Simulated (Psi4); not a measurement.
SiH5 (charge −1): single-point calculation

SiH5, charge −1, SMILES [H][Si-]([H])([H])([H])[H], set up with BCCD/6-31G, RHF, DKH3 (Psi4 1.11).

The geometry comes from this level: GFN2-xTB.

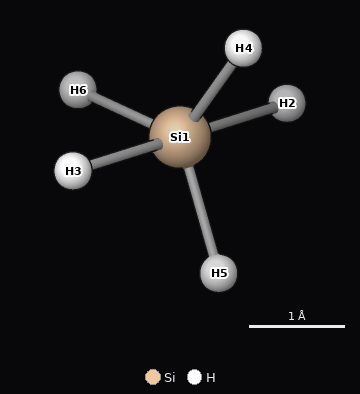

*The structure as given in the input (ball-and-stick view, seen at a tilt; atoms are numbered from 1 in the order of the input).*

Bond lengths as drawn: H–Si 1.49 to 1.64 Å.

What the run reported

```tsv
quantity	value
outcome	refused by the program
hardware	1 thread of Intel Xeon @ 2.50GHz (Skylake/Cascade Lake), 64 GiB of memory available, shared host
```

Settings chosen away from the usual ones: diis set to false; scf_type set to dfdirj+link (from pk); soscf set to true. The program refused the input: “Method Second-order SCF: Requires support for non-symmetric density matrices. Please set SCF_TYPE to DF, DISK_DF, MEM_DF, CD, PK, DIRECT, or OUT_OF_CORE.”

Input (job.in)
```
memory 1600 MB

molecule {
  -1 1
  Si    -0.000240     0.000230     0.001470
  H     -0.019890    -0.007790     1.639910
  H      0.021790     0.007860    -1.642440
  H      1.490630     0.011850     0.019200
  H     -0.757550     1.285100    -0.002620
  H     -0.734730    -1.297250    -0.015520
  units angstrom
  symmetry c1
  no_reorient
  no_com
}

set globals {
  basis 6-31G
  reference rhf
  scf_type dfdirj+link
  freeze_core true
  diis false
  soscf true
  maxiter 50
  relativistic dkh
  dkh_order 3
}

result = energy("bccd")
print_variables()
```

Run as:
```bash
psi4 -i job.in -o job.out -n 1
```

Log
```
Psi4 1.11 release

Relativistic analytic gradients are not implemented yet, re-routing to finite differences.

psi4.driver.p4util.exceptions.ValidationError: Method Second-order SCF: Requires support for non-symmetric density matrices.
     Please set SCF_TYPE to DF, DISK_DF, MEM_DF, CD, PK, DIRECT, or OUT_OF_CORE.

Printing out the relevant lines from the Psithon --> Python processed input file:
    core.set_global_option("DIIS", "false")
    core.set_global_option("SOSCF", "true")
    core.set_global_option("MAXITER", 50)
    core.set_global_option("RELATIVISTIC", "dkh")
    core.set_global_option("DKH_ORDER", 3)
--> result = energy("bccd")
    print_variables()

!----------------------------------------------------------------------------------!
!                                                                                  !
!  Method Second-order SCF: Requires support for non-symmetric density matrices.   !
!      Please set SCF_TYPE to DF, DISK_DF, MEM_DF, CD, PK, DIRECT, or OUT_OF_CORE. !
!                                                                                  !
!----------------------------------------------------------------------------------!

    Psi4 run time: 0:00:00.10
```

Time and hardware: the Psi4 run behind this (6 atoms in its input) lasted 1.8 s of wall time on one thread of Intel Xeon Platinum 8259CL (Skylake/Cascade Lake). The machine was shared, so the time is rough.
